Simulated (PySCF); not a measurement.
**Single-point calculation, with input and output: GeH$_{2}$Cl (charge −1)**

The run: single-point calculation of GeH$_{2}$Cl, charge −1. Method and program: CISD/STO-3G, RHF (PySCF 2.14.0).

The geometry comes from this level: GFN2-xTB.

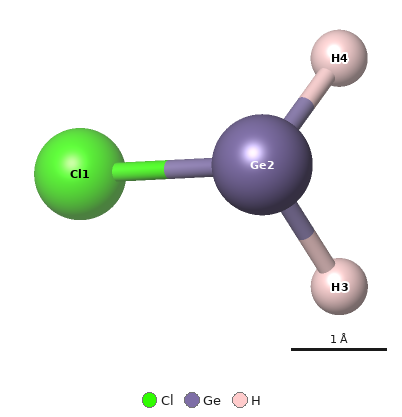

*The structure as given in the input (ball-and-stick view, seen at a tilt; atoms are numbered from 1 in the order of the input). Sticks mark near contacts.*

Bond lengths as drawn: Cl–Ge 2.32 Å and Ge–H 1.76 Å.

### Summary

| quantity | value |
| --- | --- |
| outcome | converged |
| total energy | −2507.436446 hartree |
| SCF energy | −2507.378285 hartree |
| correlation energy | −0.058162 hartree |
| basis functions | 29 |
| HOMO of the SCF reference | 0.69 eV |
| LUMO of the SCF reference | 15.35 eV |
| hardware | 1 thread of AMD EPYC (Zen 5), 16 GiB of memory available, shared host |
| peak memory | 0.1 GiB |

### Notes

Also noted for this run: dipole of an ion depends on the origin.

### The input (calc.py)
```python
from pyscf import gto, scf, ci

mol = gto.M(
    atom='''
Cl  -1.566020   0.389730   1.014420
Ge   0.036260  -0.806600  -0.163840
H    0.151880   0.384060  -1.448900
H    1.377880   0.032810   0.598330
''',
    spin=0,
    verbose=4,
    charge=-1,
    basis='sto-3g',
    max_memory=1860,
)

myscf = scf.RHF(mol)
myscf.conv_tol = 1e-10
myscf.kernel()
if not myscf.converged:
    myscf = myscf.newton().run(myscf.mo_coeff, myscf.mo_occ)

cisd = ci.CISD(myscf, frozen=14)
cisd.kernel()
etot = cisd.e_tot
print(f'total energy: {etot:.8f} hartree')
```

Run as:
```bash
OMP_NUM_THREADS=1 python calc.py
```

### Output
```
PySCF version 2.14.0

[INPUT] num. atoms = 4
[INPUT] num. electrons = 52
[INPUT] charge = -1
[INPUT] spin (= nelec alpha-beta = 2S) = 0
[INPUT] symmetry False subgroup None
[INPUT] Mole.unit = angstrom
[INPUT] Symbol           X                Y                Z      unit          X                Y                Z       unit  Magmom
[INPUT]  1 Cl    -1.566020000000   0.389730000000   1.014420000000 AA   -2.959348905591   0.736482962527   1.916975975281 Bohr   0.0
[INPUT]  2 Ge     0.036260000000  -0.806600000000  -0.163840000000 AA    0.068521469277  -1.524253092074  -0.309612728249 Bohr   0.0
[INPUT]  3 H      0.151880000000   0.384060000000  -1.448900000000 AA    0.287011603799   0.725768215400  -2.738024181882 Bohr   0.0
[INPUT]  4 H      1.377880000000   0.032810000000   0.598330000000 AA    2.603815832516   0.062001914147   1.130679832111 Bohr   0.0

nuclear repulsion = 149.536647509415
number of shells = 15
number of NR pGTOs = 87
number of NR cGTOs = 29
basis = sto-3g
ecp = {}

******** <class 'pyscf.scf.hf.RHF'> ********
method = RHF
initial guess = minao
damping factor = 0
level_shift factor = 0
DIIS = <class 'pyscf.scf.diis.CDIIS'>
diis_start_cycle = 1
diis_space = 8
diis_damp = 0
SCF conv_tol = 1e-10
SCF conv_tol_grad = None
SCF max_cycles = 50
direct_scf = True
direct_scf_tol = 1e-13
Set gradient conv threshold to 1e-05
Initial guess from minao.
init E= -2503.95511254308
  HOMO = -0.409994665514307  LUMO = -0.111136715016776  gap/eV = 8.13234
cycle= 1 E= -2507.32497126227  delta_E= -3.37  |g|= 0.354  |ddm|= 2.16
  HOMO = 0.0685630028030538  LUMO = 0.609163637782512  gap/eV = 14.71049
cycle= 2 E= -2507.37692879324  delta_E= -0.052  |g|= 0.038  |ddm|= 0.631
  HOMO = 0.0237848170390623  LUMO = 0.56241405566262  gap/eV = 14.65685
cycle= 3 E= -2507.37811462095  delta_E= -0.00119  |g|= 0.0128  |ddm|= 0.119
  HOMO = 0.026157044436064  LUMO = 0.564653252826928  gap/eV = 14.65323
cycle= 4 E= -2507.37827683309  delta_E= -0.000162  |g|= 0.00275  |ddm|= 0.0507
  HOMO = 0.025493895066015  LUMO = 0.564192460692594  gap/eV = 14.65873
cycle= 5 E= -2507.37828435816  delta_E= -7.53e-06  |g|= 0.000564  |ddm|= 0.00996
  HOMO = 0.0255180082238257  LUMO = 0.564255665615747  gap/eV = 14.65980
cycle= 6 E= -2507.37828470301  delta_E= -3.45e-07  |g|= 0.000112  |ddm|= 0.00211
  HOMO = 0.0255280329042185  LUMO = 0.564248313366746  gap/eV = 14.65933
cycle= 7 E= -2507.37828471716  delta_E= -1.42e-08  |g|= 1.85e-05  |ddm|= 0.000466
  HOMO = 0.0255264035070148  LUMO = 0.564248241445772  gap/eV = 14.65937
cycle= 8 E= -2507.37828471755  delta_E= -3.87e-10  |g|= 4.54e-06  |ddm|= 6.83e-05
  HOMO = 0.0255266620823528  LUMO = 0.564248663122248  gap/eV = 14.65937
cycle= 9 E= -2507.37828471757  delta_E= -2.09e-11  |g|= 4.74e-07  |ddm|= 1.92e-05
  HOMO = 0.0255266247831866  LUMO = 0.564248624852264  gap/eV = 14.65937
```

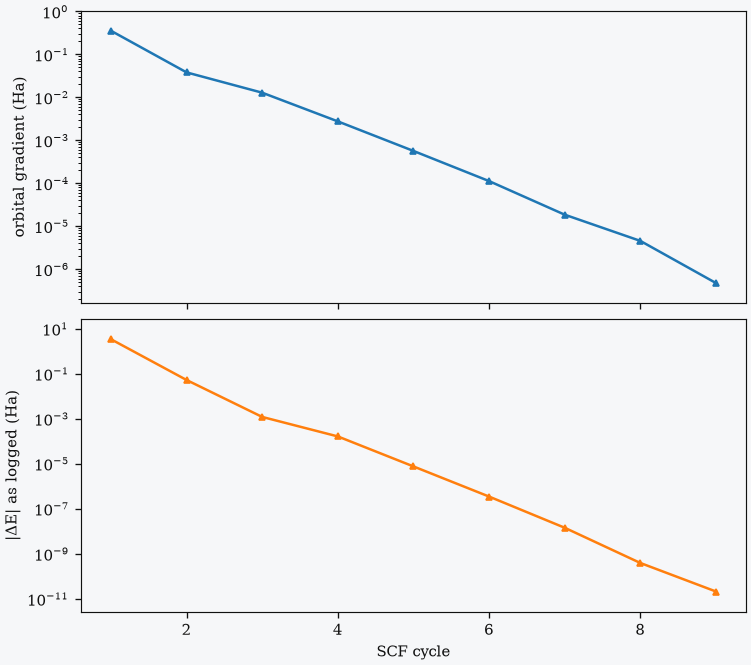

*Convergence of the self-consistent field: orbital gradient and size of the energy change against the SCF cycle.*

The residual falls at every step.

```
Extra cycle  E= -2507.37828471757  delta_E= -4.55e-13  |g|= 1.89e-07  |ddm|= 1.13e-06
converged SCF energy = -2507.37828471757

******** <class 'pyscf.ci.cisd.RCISD'> ********
CISD nocc = 12, nmo = 15
frozen orbitals 14
max_cycle = 50
direct = 0
conv_tol = 1e-09
max_cycle = 50
max_space = 12
lindep = 0
nroots = 1
Init t2, MP2 energy = -0.0400829545371997
RCISD converged
E(RCISD) = -2507.436446376277  E_corr = -0.05816165870778926
total energy: -2507.43644638 hartree
```

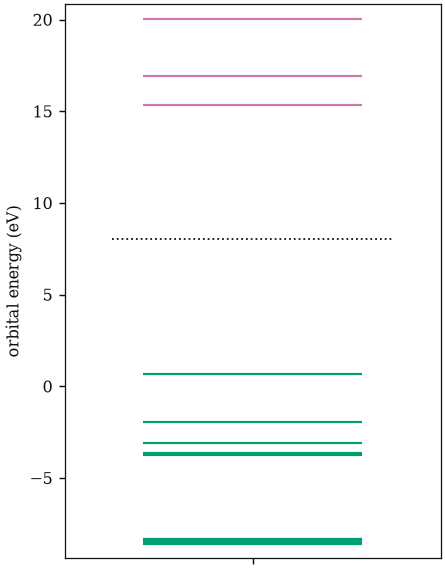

*Orbital energies near the frontier (SCF reference); the dotted line parts filled from empty levels, and levels within 0.02 eV of each other stand side by side.*

Highest filled 0.69 eV, lowest empty 15.35 eV, 14.66 eV apart.

Timing: the PySCF run behind this (4 atoms in its input) took 0.38 s of wall time on one thread of AMD EPYC 9R45 (Zen 5). The machine was shared, so the time is rough.
